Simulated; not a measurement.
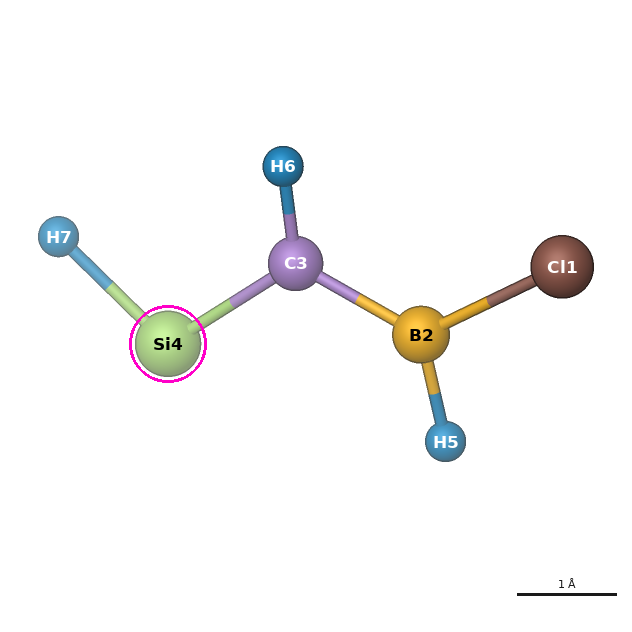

Orthographic view. Distant atoms are faded towards the background colour. State: charge −1, singlet. The geometry was computed by an optimisation with PBE0-D4/def2-TZVPD. No frequency run is at hand to confirm it as a minimum.

Name the neighbours of the circled atom.

The circled atom is Si4; it is bonded to C3, H7.

Which atom is nearest the viewer?

Cl1, 1.1 Å in front of the mean position.

What is the shortest path along bonds from the circled atom to Cl1?

Si4–C3–B2–Cl1, 3 bonds; through space the two are 4.54 Å apart.

Which two atoms are farthest apart in space?

Cl1 and H7, 5.46 Å.

The PBE0-D4/def2-TZVPD run behind this (7 atoms in its input) took 51 s (wall time) on 2 threads of Intel Xeon Platinum 8259CL. The host was shared, so the time is rough. The program was a development build.
